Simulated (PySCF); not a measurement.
## Electronic structure of C₇H₁₁ClOSi in real space

```xyz
21

C     3.6548   -0.0694    1.2544
Si    3.0742    0.6803   -0.3909
C     1.3484    0.0125   -0.7697
C     0.2358    0.3433   -0.1153
Cl    0.3150    1.4880    1.1794
C    -1.0918   -0.2397   -0.4620
O    -1.1981   -0.9179   -1.4647
C    -2.2284    0.0221    0.4426
C    -3.5877    0.2017   -0.2030
C    -3.2938   -1.0506    0.5313
H     3.6815   -1.1548    1.2043
H     2.9955    0.2065    2.0724
H     4.6542    0.2742    1.5039
H     3.9469    0.2577   -1.4915
H     3.0253    2.1436   -0.3161
H     1.2109   -0.7038   -1.5686
H    -2.0180    0.5947    1.3331
H    -3.6132    0.1606   -1.2813
H    -4.2520    0.9293    0.2371
H    -3.7486   -1.2161    1.4958
H    -3.1198   -1.9456   -0.0464
```

Geometry: GFN2-xTB.

Computed with PBE0/pcSseg-1, SCF density, gas phase, non-relativistic in PySCF.

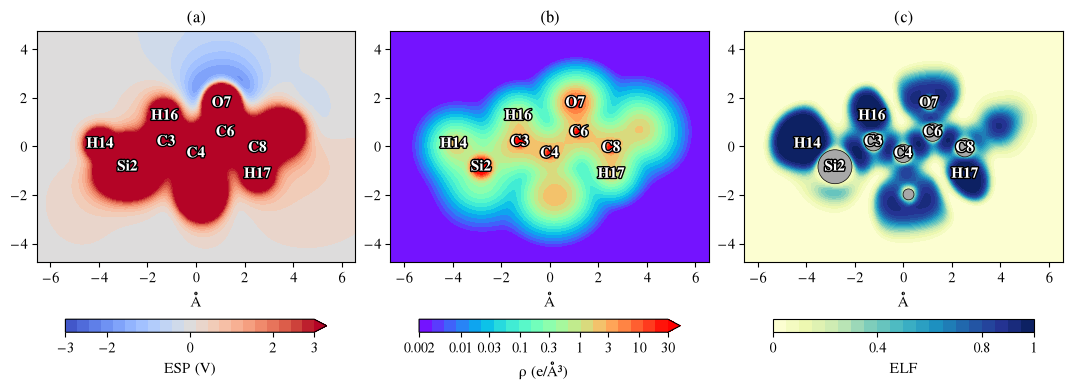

Figure 1. (a) electrostatic potential; (b) electron density; (c) electron localisation function on the plane of atoms C3, Si2 and H14. Grey discs cover the atomic cores in the ELF map.

**What do the fields say about this system?**

Atoms in the plane: Si, C, O and H. C–O (1.22 Å): ρ is about 3.2 e/Å³ halfway; the ELF peaks at about 0.85 between the atoms: a multiple bond. C–C (1.33 Å): ρ is about 2.3 e/Å³ halfway; the ELF peaks at about 0.90 between the atoms (a short, multiple covalent bond). C–Si (1.89 Å): ρ is about 0.92 e/Å³ halfway; the ELF peaks at about 0.95 between the atoms: localised, covalent bonding. C–H (1.08 Å): ρ is about 2 e/Å³ halfway; the ELF climbs to about 1 towards the hydrogen, as it does in any bond to H (a covalent bond by its length). C–C (1.48 Å): ρ is about 1.8 e/Å³ halfway; the ELF peaks at about 0.95 between the atoms; a shared electron pair. The ELF also peaks beside Cl5 and O7, away from the bonds: lone-pair regions. In this plane, outside the dense part of the molecule, the potential is most negative (−1.9 V) near O7.

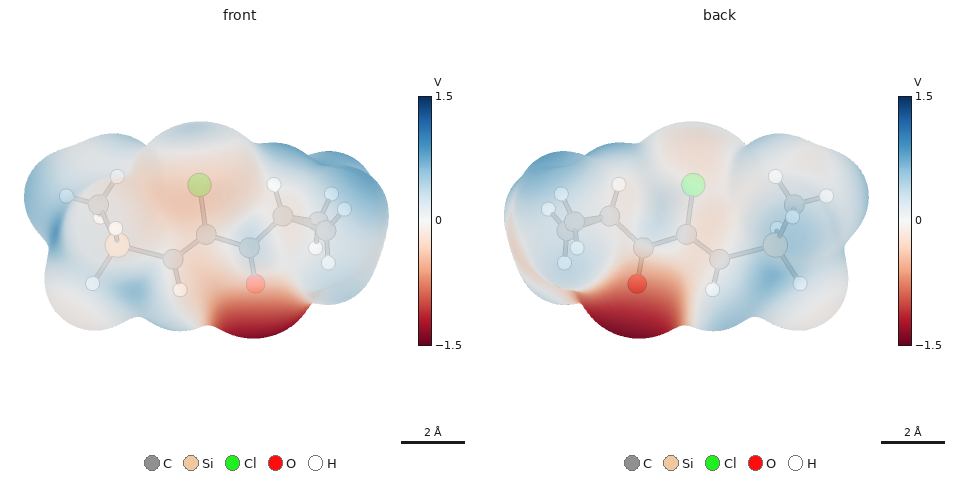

Figure 2. The molecular electrostatic potential painted on the density surface at 0.001 e/bohr³, seen from the front and from behind; red is negative and blue positive.

**Where is the surface potential most negative and most positive?**

The most negative region (about −1.4 V) lies over O7, the most positive (about +0.7 V) over the C, H and Si atoms. Cl5 shows a σ-hole: about +0.4 V at the tip opposite its bond, against about −0.1 V on its flanks. O7 is a likely acceptor of a hydrogen bond.

Timing: the PBE0/pcSseg-1 NMR shielding run behind this (21 atoms in its input) needed 2.1 min of wall time on one thread of Arm Neoverse N1, with a peak memory of 1.1 GiB. The host was shared, so the time is rough.
